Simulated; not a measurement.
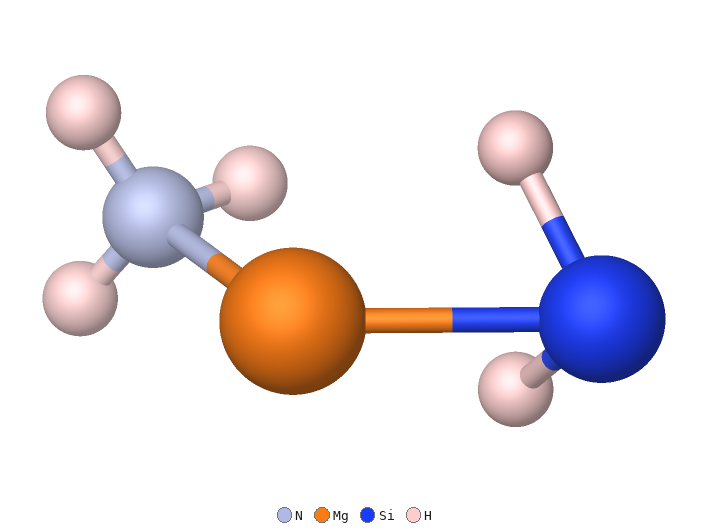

Computed geometry: PBE0-D4/def2-TZVP optimisation. No frequency run is at hand to confirm it as a minimum. Level of theory: RKS PBE0-D4/def2-TZVPP.

What does the calculation give?

The species is H5MgNSi.
- HOMO energy (Kohn–Sham orbital): −4.78 eV
- LUMO energy (Kohn–Sham orbital): −1.70 eV
- HOMO–LUMO gap: 3.07 eV
- dispersion correction: −11.0 kJ/mol

A run of the PBE0-D4/def2-TZVPP calculation behind this (8 atoms in its input) took 2.6 s of wall time on 2 threads of Arm Neoverse V2. The host was shared with other jobs. The program was a development build.
